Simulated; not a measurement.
# BiB (model cell, started as layered BN type): following an unstable mode, part 2 of 3

Aim: this structure of BiB (model cell, started as layered BN type) is to be tested for unstable modes, and one is followed downhill.

DFT LDA, scalar-relativistic, plane waves, PAW.

So far, highest frequency on the path or at a solved wavevector (cm⁻¹): step 2 (phonons on a q mesh) 476. Also lowest frequency on the path (cm⁻¹): step 2 -135.

The structure was built from a prototype and need not be the compound's stable phase.

### 4. The mode frozen in, largest atomic shift 0.14 Å

The atoms are moved along the unstable eigenvector, the largest shift by 0.14 Å, with the cell fixed.

Contents of input.yaml:

```yaml
crystal:
  lattice:
    - [0.0, 0.0, 5.3326373303]
    - [6.2437176955, -3.6048178928, 0.0]
    - [6.2437227189, 3.604809192, 0.0]
  atoms:
    - { symbol: B, position: [0.2368730489, 0.6666666667, 0.3333333333] }
    - { symbol: B, position: [0.2368730489, 0.0, 0.6666666667] }
    - { symbol: B, position: [0.2762534261, 0.3333333333, 1.0] }
    - { symbol: B, position: [0.7368730489, 0.0, 0.3333333333] }
    - { symbol: B, position: [0.7368730489, 0.3333333333, 0.6666666667] }
    - { symbol: B, position: [0.7762534261, 0.6666666667, 0.0] }
    - { symbol: Bi, position: [0.2523187588, 0.0, 0.3333333333] }
    - { symbol: Bi, position: [0.2523187588, 0.3333333333, 0.6666666667] }
    - { symbol: Bi, position: [0.2453625665, 0.6666666667, 0.0] }
    - { symbol: Bi, position: [0.7523187588, 0.6666666667, 0.3333333333] }
    - { symbol: Bi, position: [0.7523187588, 0.0, 0.6666666667] }
    - { symbol: Bi, position: [0.7453625665, 0.3333333333, 1.0] }
kpoints:
  mp_grid: { grid: [8, 6, 6] }
hamiltonian:
  xc: lda
scf:
  occupations: { method: methfessel_paxton, width: 0.2 }
output:
  forces: true
  stress: true
  eigenvalues: true
```

Started as:

```sh
$ dft run input.yaml --threads 4 --pin off --max-ram 7168MiB --backend cpu --events-out ev --progress --plain --runs-dir out
```

Numbers of over 12 decimals in the logs are rounded to 6 here.

Log:

```text
[...]
Crystal: 12 atoms, lattice volume = 240.048 Å³
Basis set: ecut = 420 eV, 4649 PW (Γ)
Bands: 66, of which v1, the nominal top of the filled ones, is band 54 counted from 1 (53 counted from 0)
Symmetry: 4 space group operations
[...]
k-points: 65 of 288 (time reversal used)
[...]
k-point 0: bands = [... 50 lower, 7.7883, 7.7925, 10.4041, 10.4097, 10.7579, 11.1472, 12.4389, 12.4704, ... 8 higher]
  k-point 1: bands = [... 50 lower, 7.9975, 8.7894, 9.3423, 10.2302, 10.5367, 11.5858, 11.9003, 11.9771, ... 8 higher]
  k-point 2: bands = [... 50 lower, 8.4711, 8.6214, 9.6920, 9.7801, 9.8131, 10.2474, 11.1988, 12.0843, ... 8 higher]
  k-point 64: bands = [... 50 lower, 10.3910, 10.3910, 10.5696, 10.5696, 10.7881, 10.7881, 11.0532, 11.0532, ... 8 higher]
[key lines of the parts left out:]
SCF converged after 7 iterations
Free energy (F): -73399.344522 eV
Fermi energy:    10.344290 eV
P = ⅓ Tr σ = 0.2825 GPa (2.825 kbar)
```

Wall time 9.7 s (4 threads of Intel Xeon 6975P-C (Granite Rapids), shared host); peak memory 1.2 GiB.

Numbers from this step:

```yaml
pressure: 0.2825 GPa
energy_from_the_undistorted_cell: -0.695 meV/atom
```

The energy, extrapolated to zero smearing, is -0.69 meV/atom against the undistorted cell.

The run ends at a pressure of 0.28 GPa, with forces up to 0.14 eV/Å.

### 5. Energy along the mode, all amplitudes (two of the runs are shown above)

An imaginary frequency means negative curvature, so the energy should fall and then rise again as anharmonic terms take over.

This step gave:

* depth at the lowest point sampled: 0.695 meV/atom
* largest atomic shift at that point: 0.14 Å

Table of energy from the parent by largest atomic shift:

| largest atomic shift (Å) | energy from the parent (meV/atom) |
| --- | --- |
| 0.000 | 0 |
| 0.040 | -0.169 |
| 0.080 | -0.524 |
| 0.140 | -0.695 |
| 0.220 | 1.45 |
| 0.320 | 13.4 |

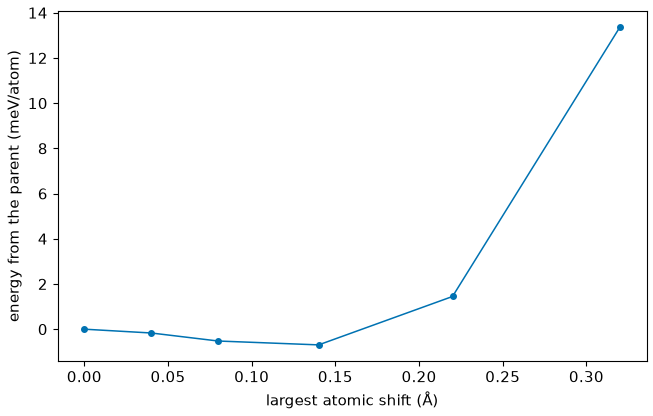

Energy from the parent, plotted against largest atomic shift.

Displacement at unit largest shift by atom:

| atom | x (Å) | y (Å) | z (Å) | size |
| --- | --- | --- | --- | --- |
| B1 | 0.00 | 0.00 | -0.50 | 0.50 |
| B2 | 0.00 | 0.00 | -0.50 | 0.50 |
| B3 | 0.00 | 0.00 | 1.00 | 1.00 |
| B4 | 0.00 | 0.00 | -0.50 | 0.50 |
| B5 | 0.00 | 0.00 | -0.50 | 0.50 |
| B6 | 0.00 | 0.00 | 1.00 | 1.00 |
| Bi7 | 0.00 | 0.00 | 0.09 | 0.09 |
| Bi8 | 0.00 | 0.00 | 0.09 | 0.09 |
| Bi9 | 0.00 | 0.00 | -0.18 | 0.18 |
| Bi10 | 0.00 | 0.00 | 0.09 | 0.09 |
| Bi11 | 0.00 | 0.00 | 0.09 | 0.09 |
| Bi12 | 0.00 | 0.00 | -0.18 | 0.18 |

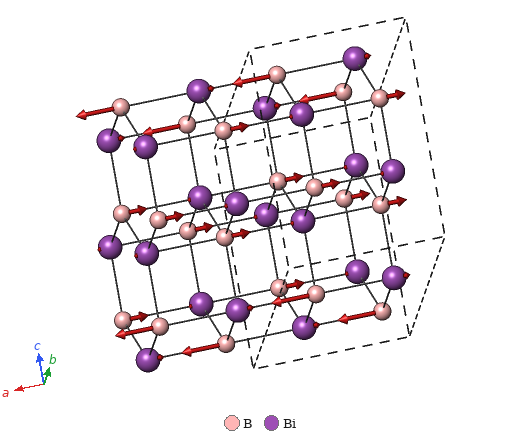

Displacement at unit largest shift as arrows, the longest 1 Å. 2×1×1 cells are drawn. Some periodic images of atoms are drawn too.

The lowest of the steps tried is at 0.14 Å, 0.695 meV/atom below the parent; the bottom of the well need not coincide with a step.

### 6. Relaxation from the frozen mode

Starting from the lowest point found, all atoms and the cell are let go, so that strain and other modes of the same symmetry can join in.

input.yaml, as its differences from that of step 4:

```diff
@@ -28 +28,6 @@
   eigenvalues: true
+relax:
+  adjacent_minimum: "off"
+  f_tol: 0.002
+  max_steps: 120
+  cell: { stress_tol: 0.03 }
```

Log:

```text
[...]
Crystal: 12 atoms, lattice volume = 240.048 Å³
Basis set: ecut = 420 eV, 4649 PW (Γ)
Bands: 66, of which v1, the nominal top of the filled ones, is band 54 counted from 1 (53 counted from 0)
Symmetry: 4 space group operations
[...]
k-points: 65 of 288 (time reversal used)
[...]
SCF iter   1: F=—  HF=-73399.395000 eV  |F-HF|=—  |Δ(HF+E_count)|=         —  Δρ=7.16e-3  dr2=1.71e-1  ethr=1.77e-3  ⟨swp⟩=7.1  Hψ=18277  notcnv=0
[...]
SCF iter   7: F=-73399.344522 eV  HF=-73399.344522 eV  |F-HF|=2.46e-9  |Δ(HF+E_count)|=   2.01e-8  S|Δr|=    0.00e0  Δρ=1.86e-6  dr2=8.83e-9  ethr=9.26e-11  ⟨swp⟩=10.4  Hψ=17760  notcnv=0
SCF 1 converged in 7 iterations: F = -73399.344522 eV  dr2 = 8.83e-9
[...]
relax step   1: F+E_penalty+E_count = -73399.34452219 eV  Δ(F+E_penalty+E_count) = +0.000e0 eV  max|allowed force component| = 1.386e-1 eV/Å  Δτ_max = 0.0000 Å  P = +0.282 GPa  Ω = 240.048 Å³  (7 SCF iters, dr2 threshold 1.00e-7 eV, accepted)
Crystal: 12 atoms, lattice volume = 245.293 Å³
Basis set: ecut = 420 eV, 4743 PW (Γ)
[...]
SCF iter   6: F=-73399.349455 eV  HF=-73399.349455 eV  |F-HF|=7.98e-8  |Δ(HF+E_count)|=   4.93e-7  S|Δr|=    0.00e0  Δρ=6.54e-6  dr2=1.20e-7  ethr=1.11e-9  ⟨swp⟩=8.2  Hψ=20327  notcnv=0
SCF 2 converged in 6 iterations: F = -73399.349455 eV  dr2 = 1.20e-7
[...]
relax step   2: F+E_penalty+E_count = -73399.34945477 eV  Δ(F+E_penalty+E_count) = -4.933e-3 eV  max|allowed force component| = 4.007e-1 eV/Å  Δτ_max = 0.1179 Å  P = -1.123 GPa  Ω = 245.293 Å³  energy of the carried Pulay correction = -2.484e-3 eV  (6 SCF iters, dr2 threshold 1.20e-6 eV, accepted)
Crystal: 12 atoms, lattice volume = 243.871 Å³
Basis set: ecut = 420 eV, 4719 PW (Γ)
[...]
SCF iter   5: F=-73399.425802 eV  HF=-73399.425802 eV  |F-HF|=9.64e-8  |Δ(HF+E_count)|=   2.41e-6  S|Δr|=    0.00e0  Δρ=1.62e-5  dr2=5.61e-7  ethr=1.11e-9  ⟨swp⟩=5.9  Hψ=22056  notcnv=0
SCF 3 converged in 5 iterations: F = -73399.425802 eV  dr2 = 5.61e-7
relax step   3: F+E_penalty+E_count = -73399.42580206 eV  Δ(F+E_penalty+E_count) = -7.635e-2 eV  max|allowed force component| = 2.977e-1 eV/Å  Δτ_max = 0.0523 Å  P = -0.686 GPa  Ω = 243.871 Å³  energy of the carried Pulay correction = -1.815e-3 eV  (5 SCF iters, dr2 threshold 1.20e-6 eV, accepted)
[... from here on, the SCF cycles and remarks between the steps are left out ...]
relax step   4: F+E_penalty+E_count = -73399.75287923 eV  Δ(F+E_penalty+E_count) = -3.271e-1 eV  max|allowed force component| = 6.270e-1 eV/Å  Δτ_max = 0.1396 Å  P = +1.661 GPa  Ω = 239.471 Å³  energy of the carried Pulay correction = +2.766e-4 eV  (7 SCF iters, dr2 threshold 1.20e-6 eV, accepted)
relax step   5: F+E_penalty+E_count = -73400.66756238 eV  Δ(F+E_penalty+E_count) = -9.147e-1 eV  max|allowed force component| = 8.585e-1 eV/Å  Δτ_max = 0.0865 Å  P = +0.887 GPa  Ω = 244.848 Å³  energy of the carried Pulay correction = -2.275e-3 eV  (6 SCF iters, dr2 threshold 1.20e-6 eV, accepted)
relax step   6: F+E_penalty+E_count = -73401.59061471 eV  Δ(F+E_penalty+E_count) = -9.231e-1 eV  max|allowed force component| = 4.606e-1 eV/Å  Δτ_max = 0.0901 Å  P = +1.689 GPa  Ω = 246.718 Å³  energy of the carried Pulay correction = -3.149e-3 eV  (7 SCF iters, dr2 threshold 1.20e-6 eV, accepted)
relax step   7: F+E_penalty+E_count = -73402.05308623 eV  Δ(F+E_penalty+E_count) = -4.625e-1 eV  max|allowed force component| = 4.334e-1 eV/Å  Δτ_max = 0.0706 Å  P = +0.165 GPa  Ω = 251.909 Å³  energy of the carried Pulay correction = -5.541e-3 eV  (6 SCF iters, dr2 threshold 1.20e-6 eV, accepted)
relax step   8: F+E_penalty+E_count = -73402.15305755 eV  Δ(F+E_penalty+E_count) = -9.997e-2 eV  max|allowed force component| = 6.097e-2 eV/Å  Δτ_max = 0.0646 Å  P = -0.069 GPa  Ω = 253.752 Å³  energy of the carried Pulay correction = -6.378e-3 eV  (6 SCF iters, dr2 threshold 1.20e-6 eV, accepted)
relax step   9: F+E_penalty+E_count = -73402.15924112 eV  Δ(F+E_penalty+E_count) = -6.184e-3 eV  max|allowed force component| = 2.389e-2 eV/Å  Δτ_max = 0.0206 Å  P = +0.061 GPa  Ω = 253.166 Å³  energy of the carried Pulay correction = -6.113e-3 eV  (6 SCF iters, dr2 threshold 2.32e-7 eV, accepted)
relax step  10: F+E_penalty+E_count = -73402.16236686 eV  Δ(F+E_penalty+E_count) = -3.126e-3 eV  max|allowed force component| = 2.878e-2 eV/Å  Δτ_max = 0.0187 Å  P = +0.015 GPa  Ω = 253.176 Å³  energy of the carried Pulay correction = -6.117e-3 eV  (6 SCF iters, dr2 threshold 9.79e-8 eV, accepted)
relax step  11: F+E_penalty+E_count = -73402.16357998 eV  Δ(F+E_penalty+E_count) = -1.213e-3 eV  max|allowed force component| = 7.177e-3 eV/Å  Δτ_max = 0.0166 Å  P = -0.019 GPa  Ω = 253.223 Å³  energy of the carried Pulay correction = -6.138e-3 eV  (7 SCF iters, dr2 threshold 5.18e-8 eV, accepted)
relax step  12: F+E_penalty+E_count = -73402.16367107 eV  Δ(F+E_penalty+E_count) = -9.109e-5 eV  max|allowed force component| = 1.764e-3 eV/Å  Δτ_max = 0.0033 Å  P = -0.004 GPa  Ω = 253.181 Å³  energy of the carried Pulay correction = -6.119e-3 eV  (6 SCF iters, dr2 threshold 4.73e-9 eV, accepted)
relax step  13: F+E_penalty+E_count = -73402.31937191 eV  Δ(F+E_penalty+E_count) = -1.557e-1 eV  max|allowed force component| = 3.927e-2 eV/Å  Δτ_max = 0.0000 Å  P = +0.800 GPa  Ω = 253.181 Å³  stress off target by 2.23e0 GPa  SCF on the basis re-selected at this cell (its energy is not comparable with the rows above)  (8 SCF iters)
relax step  14: F+E_penalty+E_count = -73402.36522119 eV  Δ(F+E_penalty+E_count) = -4.585e-2 eV  max|allowed force component| = 8.533e-3 eV/Å  Δτ_max = 0.0345 Å  P = +0.312 GPa  Ω = 255.838 Å³  energy of the carried Pulay correction = -1.341e-3 eV  (6 SCF iters, dr2 threshold 1.20e-6 eV, accepted)
relax step  15: F+E_penalty+E_count = -73402.36467517 eV  Δ(F+E_penalty+E_count) = +5.460e-4 eV  max|allowed force component| = 5.700e-2 eV/Å  Δτ_max = 0.0373 Å  P = -0.353 GPa  Ω = 259.217 Å³  energy of the carried Pulay correction = -3.021e-3 eV  (6 SCF iters, dr2 threshold 1.20e-6 eV, accepted)
relax step  16: F+E_penalty+E_count = -73402.37339255 eV  Δ(F+E_penalty+E_count) = -8.717e-3 eV  max|allowed force component| = 2.535e-3 eV/Å  Δτ_max = 0.0133 Å  P = -0.013 GPa  Ω = 257.601 Å³  energy of the carried Pulay correction = -2.226e-3 eV  (5 SCF iters, dr2 threshold 1.20e-6 eV, accepted)
relax step  17: F+E_penalty+E_count = -73402.37344291 eV  Δ(F+E_penalty+E_count) = -5.036e-5 eV  max|allowed force component| = 4.613e-4 eV/Å  Δτ_max = 0.0008 Å  P = +0.001 GPa  Ω = 257.547 Å³  energy of the carried Pulay correction = -2.199e-3 eV  (5 SCF iters, dr2 threshold 4.50e-9 eV, accepted)
[...]
SCF iter   6: F=-73402.376075 eV  HF=-73402.376075 eV  |F-HF|=1.46e-11  |Δ(HF+E_count)|=  1.46e-11  S|Δr|=    0.00e0  Δρ=6.22e-8  dr2=3.47e-12  ethr=1.00e-12  ⟨swp⟩=4.1  Hψ=12760  notcnv=0
SCF 18 converged in 6 iterations: F = -73402.376075 eV  dr2 = 3.47e-12
relax step  18: F+E_penalty+E_count = -73402.37607545 eV  Δ(F+E_penalty+E_count) = -2.633e-3 eV  max|allowed force component| = 5.731e-4 eV/Å  Δτ_max = 0.0000 Å  P = +0.007 GPa  Ω = 257.547 Å³  stress off target by 1.77e-2 GPa  SCF on the basis re-selected at this cell (its energy is not comparable with the rows above)  (6 SCF iters)
[...]
SCF converged after 6 iterations
[...]
Free energy (F): -73402.376075 eV
[...]
Internal energy: -73402.379231 eV  (E = F + TS)
E sigma→0 (E₀):  -73402.376864 eV
Entropy (-TS):   0.003156 eV (0.263 meV/atom)
Fermi energy:    9.838926 eV
Step filling:    the computed levels leave a gap of 0.2149 eV = 1.1 smearing widths at the electron count; against every level under it full and every level over it empty, smearing changes F+E_penalty+E_count by +0.826 meV and its σ→0 estimate by +0.037 meV
[...]
--- Forces (eV/Å), atoms counted from 1 ---
  atom   1  B     -0.00000817    -0.00029620    -0.00017597
  atom   2  B      0.00025244     0.00015518    -0.00017597
  atom   3  B      0.00057314    -0.00033090    -0.00017061
  atom   4  B     -0.00025244    -0.00015518    -0.00017597
  atom   5  B      0.00000817     0.00029620    -0.00017597
  atom   6  B     -0.00057314     0.00033090    -0.00017061
  atom   7  Bi     0.00021247    -0.00002900     0.00014605
  atom   8  Bi     0.00013135    -0.00016951     0.00014605
  atom   9  Bi    -0.00037958     0.00021915     0.00023066
  atom  10  Bi    -0.00013135     0.00016951     0.00014605
  atom  11  Bi    -0.00021247     0.00002900     0.00014605
  atom  12  Bi     0.00037958    -0.00021915     0.00023066
  max |Σ_I F_I| component: 4.18e-7 eV/Å
--- Stress (GPa, compression-positive) ---
        0.005614      -0.007051      -0.000000
       -0.007051      -0.002528       0.000000
       -0.000000       0.000000       0.017651
  P = ⅓ Tr σ = 0.0069 GPa (0.069 kbar)
--- Band table (eV; the first three rows and the last of 65) ---
  k-point 0: bands = [... 50 lower, 8.5945, 9.5411, 9.6823, 9.6925, 10.4232, 10.4905, 10.7237, 11.7600, ... 8 higher]
  k-point 1: bands = [... 50 lower, 8.3983, 8.5356, 9.3174, 9.4013, 10.4872, 10.9417, 11.0910, 11.8100, ... 8 higher]
  k-point 2: bands = [... 50 lower, 7.4104, 8.1983, 8.6864, 8.7325, 10.7220, 11.2827, 11.5332, 11.7160, ... 8 higher]
  k-point 64: bands = [... 50 lower, 7.6445, 7.6445, 8.1336, 8.1336, 10.4722, 10.4722, 11.0802, 11.0802, ... 8 higher]
--- Relaxed structure (16 steps of the walk, 16 accepted, 2 SCFs on fresh bases) ---
  F+E_penalty+E_count = -73402.37607545 eV   max|allowed force component| = 5.731e-4 eV/Å   (the final SCF, on the basis selected at the relaxed cell)
  cell:  # Å, volume = 257.5468 Å³
    - [0, 0, 6.674641]
    - [5.749927, -3.319727, 0]
    - [5.780771, 3.373135, 0]
  atoms:
    - { symbol: B, position: [0.173798, 0.667054, 0.348951] }
    - { symbol: B, position: [0.173798, 0.016005, 0.651049] }
    - { symbol: B, position: [0.334694, 0.344465, 1.000000] }
    - { symbol: B, position: [0.673798, -0.016005, 0.348951] }
    - { symbol: B, position: [0.673798, 0.332946, 0.651049] }
    - { symbol: B, position: [0.834694, 0.655535, -5.551115123125783e-17] }
    - { symbol: Bi, position: [0.315632, -0.012133, 0.347117] }
    - { symbol: Bi, position: [0.315632, 0.334983, 0.652883] }
    - { symbol: Bi, position: [0.186446, 0.657235, -5.551115123125783e-17] }
    - { symbol: Bi, position: [0.815632, 0.665017, 0.347117] }
    - { symbol: Bi, position: [0.815632, 0.012133, 0.652883] }
    - { symbol: Bi, position: [0.686446, 0.342765, 1.0] }
```

Run time: 3.4 min. Hardware: 4 threads; peak memory 1.3 GiB; 13 min of CPU time.

(Part 2 of 3 ends here.)

[Logs are printed without paths, hosts, clocks, repeated set-up lines and the standing remarks that a program may print on its own settings, such as how far it seeks lower states.]

[Hosts, paths, dates, database ids (printed as entryN), source tags and the programs' standing remarks are cut or masked in the printed files.]
